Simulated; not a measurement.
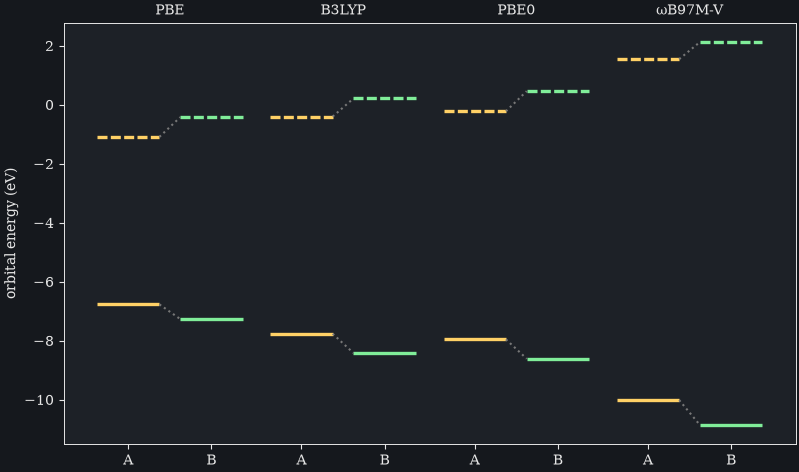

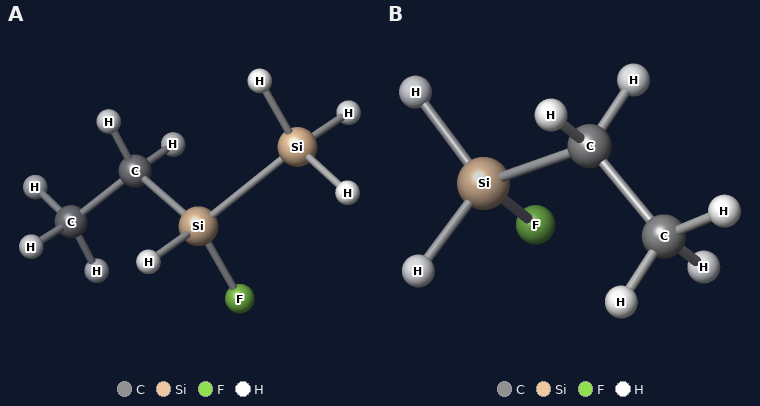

One change: A, C₂H₉FSi₂ (SMILES CC[Si@@H](F)[SiH3]), becomes B, C₂H₇FSi (SMILES CC[SiH2]F). SiH₃ on Si is replaced by H. HOMO (solid) and LUMO (dashed) computed in def2-TZVPP at PBE0-D4/def2-TZVP geometries, both minima by their frequencies, gas phase. Empty levels above zero depend strongly on the basis.

Q: What does the change do to HOMO and LUMO?

A: PBE: the HOMO falls by 0.50 eV, the LUMO rises by 0.67 eV, and the separation goes from 5.68 to 6.84 eV. B3LYP: the HOMO falls by 0.65 eV, the LUMO rises by 0.61 eV, and the separation goes from 7.36 to 8.63 eV. PBE0: the HOMO falls by 0.66 eV, the LUMO rises by 0.68 eV, and the separation goes from 7.73 to 9.07 eV. ωB97M-V: the HOMO falls by 0.85 eV, the LUMO rises by 0.58 eV, and the separation goes from 11.56 to 12.99 eV.

Q: Do the functionals agree on the effect?

A: They agree on the direction for both levels; the HOMO shift lies between −0.85 and −0.50 eV and the LUMO shift between 0.58 and 0.68 eV, while the separations themselves differ by up to 6.1 eV between functionals.

Known limits of this run: one conformer of each flexible molecule.
